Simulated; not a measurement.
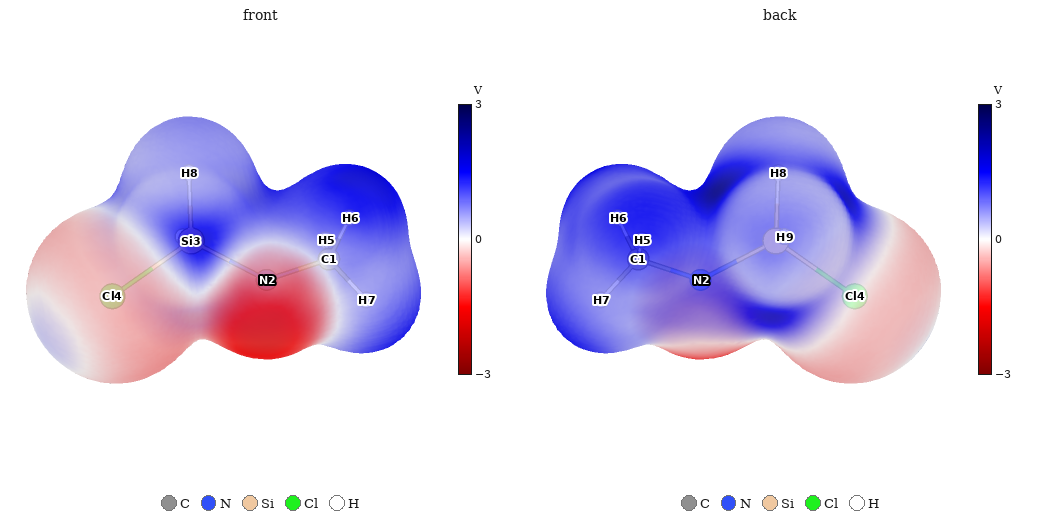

Figure. CH5ClNSi (SMILES C[N][SiH2]Cl) (doublet). The electrostatic potential painted on the density surface at 0.004 e/bohr³, seen from the front and from behind; the colour scale runs from red (negative) to blue (positive).

Geometry: PBE0-D4/def2-TZVP.

These are results of UKS PBE0-D4/def2-TZVPP, not measurements.

Input file:

```
crystal:
  periodic: [false, false, false]
  atoms:
    - {symbol: C, position_ang: [0.493751, 1.341524, 0.140487]}
    - {symbol: N, position_ang: [0.628773, -0.021010, 0.521769]}
    - {symbol: Si, position_ang: [-0.415641, -1.237400, -0.129180]}
    - {symbol: Cl, position_ang: [0.319507, -3.082479, 0.354521]}
    - {symbol: H, position_ang: [0.134306, 1.514180, -0.884288]}
    - {symbol: H, position_ang: [-0.244689, 1.810035, 0.812691]}
    - {symbol: H, position_ang: [1.430930, 1.885366, 0.295301]}
    - {symbol: H, position_ang: [-1.762412, -1.101425, 0.482250]}
    - {symbol: H, position_ang: [-0.495926, -1.155191, -1.610651]}
basis:
  gaussian: {orbitals: def2-TZVPP}
magnetization: {spin_polarized: true, initial_magnetization: 1}
hamiltonian: {xc: pbe0, dispersion: d4}
output: {orbitals: {seedname: orbitals}}
```

Command:

```sh
dft run in.yaml --threads 2 --pin off --events-out ev --progress --plain --max-ram 20480MiB --backend cpu
```

> Describe the electrostatic potential map.

The most negative region (about −1.7 V) lies over N2, the most positive (about +2.2 V) over Si3. Cl4 shows a σ-hole: about +0.3 V at the tip opposite its bond, against about −0.4 V on its flanks. N2 is a likely acceptor of a hydrogen bond.

Timing: a run of the PBE0-D4/def2-TZVPP single point behind this (9 atoms in its input) took 9 s of wall time on 2 threads of AMD EPYC 7R13. The host was shared, and the program was a development build.
